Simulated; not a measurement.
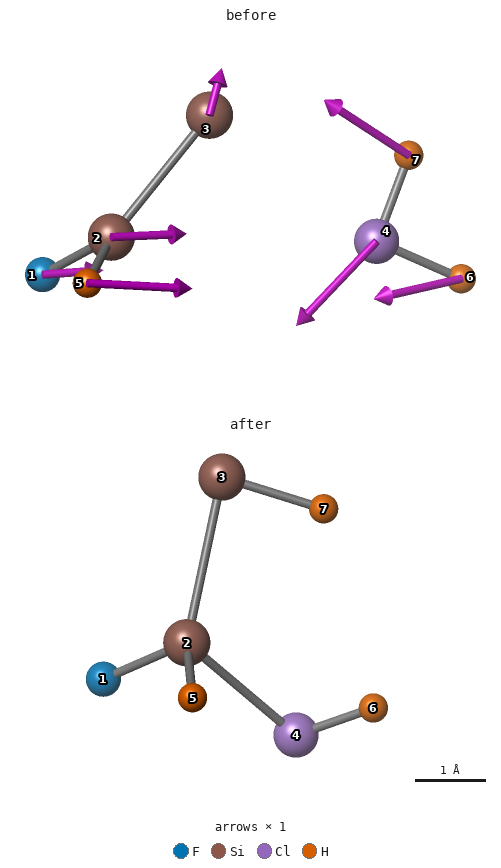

The structure of Si₂H₃ClF (charge +1) before (top) and after (bottom) a relaxation, at one scale. The purple arrows give the displacements, at their true length.

A ball-and-stick model, seen at a tilt.

The calculation used RKS PBE0-D4/def2-TZVP. Settings: force threshold 0.005 eV/Å; at most 200 steps.

**What changed between the two?**

After 37 accepted moves (38 points after the start) the energy has fallen by 311.9 kJ/mol. Largest force component: 1 eV/Å at the start, 0.0025 eV/Å at the end. The line search rejected the trial step at point 13 of the run, counted from 0. The largest moves after the best rigid fit, 1.69 Å, are those of Cl4 and H7. Largest moves by element: Cl 1.69 Å, H 1.68 Å, Si 1.19 Å, F 0.90 Å. Near-neighbour distances that change, for instance: Cl4–H7 1.314 → 3.428 Å, Si2–Cl4 4.078 → 2.392 Å, Si3–H7 3.108 → 1.527 Å, Si3–Cl4 3.177 → 4.005 Å. New bonds form, among them: Si2–Cl4 (4.08 → 2.39 Å), Si3–H7 (3.11 → 1.53 Å). Bonds break, among them: Cl4–H7 (1.31 → 3.43 Å). Bond angles that change, for instance: Si3–Si2–H5 129.9° → 122.7°. Cost: 2.3 min on 2 threads of Arm Neoverse V1, with other jobs on the host.

Limits of the set-up: the start holds two separate molecules, 3.1 Å apart at their closest, whose relative position is a soft coordinate.
